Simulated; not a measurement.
# CH7AlO3: the cost of one run

Program: an electronic-structure code, Gaussian basis. Level of theory: PBE0-D4, def2-SVP first, then def2-TZVP. These are calculated values, not measurements.

152 further runs of the same task are left out: 152 set aside as unsound or not needed.

## Step 1: Where the work starts

The guess: 12 atoms, charge 0, spin multiplicity 1.

Atoms are counted from 1 here; the program's logs count them from 0.

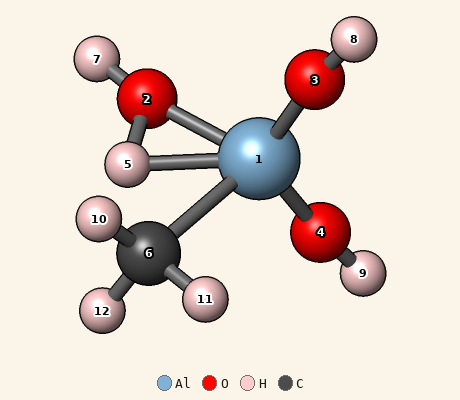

As it starts; aluminium light blue, oxygen red, hydrogen pink, carbon dark grey; atoms are numbered from 1 in the order of the file.

As a file:

```
Al    0.69110    0.09680    0.20660
O     0.17190    1.41980   -0.88710
O     0.83380    0.63920    1.75760
O     1.74400   -0.91700   -0.55720
H    -0.64890    0.62870   -0.67810
C    -1.29520   -0.66200   -0.06460
H     0.06150    2.18740   -1.44530
H     0.98720    0.85840    2.66040
H     2.38280   -1.52600   -0.88550
H    -2.14660   -0.12500    0.35510
H    -1.18150   -1.54170    0.57170
H    -1.60010   -1.05870   -1.03360
```

Distances that are to change: Al1–C6 2.14 Å, O2–H5 1.16 Å, Al1–O2 1.79 Å, H5–C6 1.57 Å.

## Step 2: Constrained relaxation of the guess

Input file hold/in.yaml:

```yaml
crystal:
  periodic: [false, false, false]
  atoms:
    - {symbol: Al, position_ang: [0.691100, 0.096800, 0.206600]}
    - {symbol: O, position_ang: [0.171900, 1.419800, -0.887100]}
    - {symbol: O, position_ang: [0.833800, 0.639200, 1.757600]}
    - {symbol: O, position_ang: [1.744000, -0.917000, -0.557200]}
    - {symbol: H, position_ang: [-0.648900, 0.628700, -0.678100]}
    - {symbol: C, position_ang: [-1.295200, -0.662000, -0.064600]}
    - {symbol: H, position_ang: [0.061500, 2.187400, -1.445300]}
    - {symbol: H, position_ang: [0.987200, 0.858400, 2.660400]}
    - {symbol: H, position_ang: [2.382800, -1.526000, -0.885500]}
    - {symbol: H, position_ang: [-2.146600, -0.125000, 0.355100]}
    - {symbol: H, position_ang: [-1.181500, -1.541700, 0.571700]}
    - {symbol: H, position_ang: [-1.600100, -1.058700, -1.033600]}
basis:
  gaussian: {orbitals: def2-SVP}
hamiltonian: {xc: pbe0, dispersion: d4}
relax: {f_tol: 0.04, max_steps: 150, escape_saddle: false, constraints: [{distance: [0, 5]}, {distance: [1, 4]}, {distance: [0, 1]}, {distance: [4, 5]}]}
```

On the command line:

```
> dft run in.yaml --threads 8 --pin off --events-out ev --progress --plain --max-ram 19148MiB
```

**Question.** How long does this run take on 8 threads of Intel Xeon at 2.60GHz, shared host?

About 31 s.
